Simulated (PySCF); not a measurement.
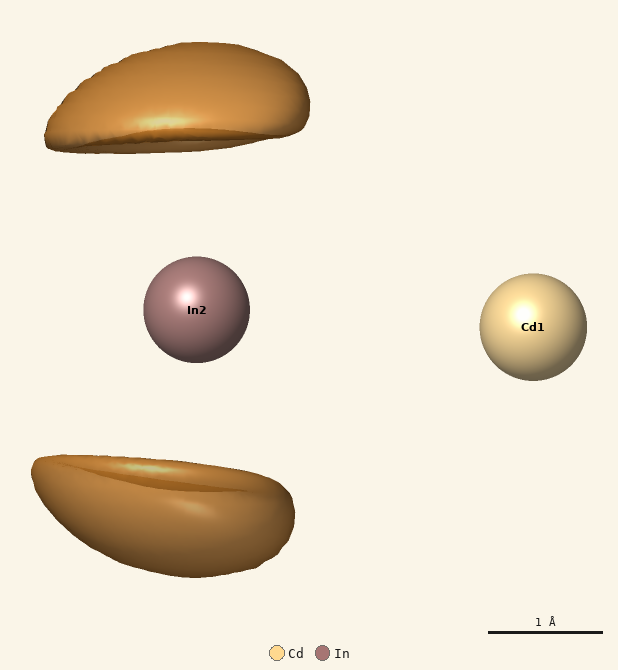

Figure. CdIn (doublet). Isosurface of the electron localisation function at 0.85 (orange), seen from one side. Core shells and regions of very low density are left out.

Core potentials replace the inner electrons of Cd and In.

Level of theory: PBE0/def2-SVP, non-relativistic Hamiltonian with scalar-relativistic core potentials where named, at a bond length of 3.073 Å in PySCF.

```yaml
atoms:
  - { symbol: Cd, position_ang: [0.0000, 0.0000, -1.5432] }
  - { symbol: In, position_ang: [0.0000, 0.0000, 1.5298] }
```

Q: Describe the localisation domains.

A: The ELF exceeds this value in two lobes on In, pointing away from the bonds (non-bonding electrons).

Values along some short contacts:
Cd–In (3.07 Å): the ELF is about 0.20 at the midpoint.
